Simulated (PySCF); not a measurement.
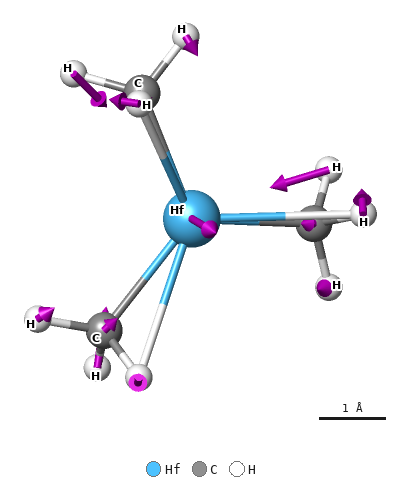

A relaxation of C$_{3}$H$_{9}$Hf (charge +1). The starting structure is drawn; purple arrows show the displacements, at their true length. The two geometries are superimposed by the best rigid fit.

A ball-and-stick model, seen at a tilt.

The start is a saddle point found before, displaced along its imaginary mode.

Computed with RKS PBE0, Hf def2-SVP with ECP60, C def2-SVP, H def2-SVP; non-relativistic Hamiltonian with scalar-relativistic core potentials; density fitting (PySCF 2.14.0). Settings: symmetry kept (C3).

**What did the optimiser do to the structure, and how much energy did it gain?**

Over 28 geometry steps the energy falls by 0.648 eV. Largest force component: 0.58 eV/Å at the start, 0.0037 eV/Å at the end. The forces were under the threshold at step 20 (counted from 0), but the run went on from there. The largest moves after the best rigid fit, 0.95 Å, are those of H atoms. Largest moves by element: H 0.95 Å, Hf 0.91 Å, C 0.29 Å. Near-neighbour distances that change, for instance: H–Hf 2.635 → 2.731 Å, C–Hf 2.172 → 2.139 Å, C–H 1.135 → 1.108 Å. Bond angles that change, for instance: C–Hf–C 119.2° → 100.0°, Hf–C–H 101.0° → 110.5°, Hf–C–H 118.8° → 111.8°.

Timing: the PySCF run behind this (13 atoms in its input) took 2 min on 2 threads of Arm Neoverse V2. The host was shared, so the time is rough.
